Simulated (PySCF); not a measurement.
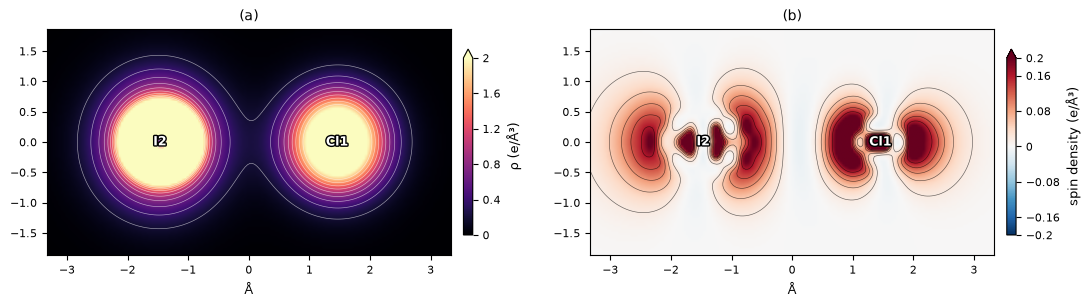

*ICl (SMILES [Cl].[I-]) (charge −1, doublet). (a) electron density; (b) spin density (α minus β) on a plane that holds the molecular axis.*

Geometry: PBE0-D3(BJ)/ma-def2-SVP; core potentials replace the inner electrons of I.

The calculation used PySCF, DFT single point, gas phase, functional wB97X.

Q: What do the fields say about this system?

A: Atoms in the plane: Cl and I.
I–Cl (2.92 Å): ρ is about 0.24 e/Å³ halfway.
The unpaired spin (1 electron) lies mostly on I2 (about 0.6) and Cl1 (about 0.4), in electrons by Hirshfeld's partition.

Run time: the PySCF run behind this (2 atoms in its input) took 5.8 s (wall time) on one thread of Intel Xeon Platinum 8259CL, with a peak memory of 0.43 GiB. The host was shared with other jobs, which can slow a run.
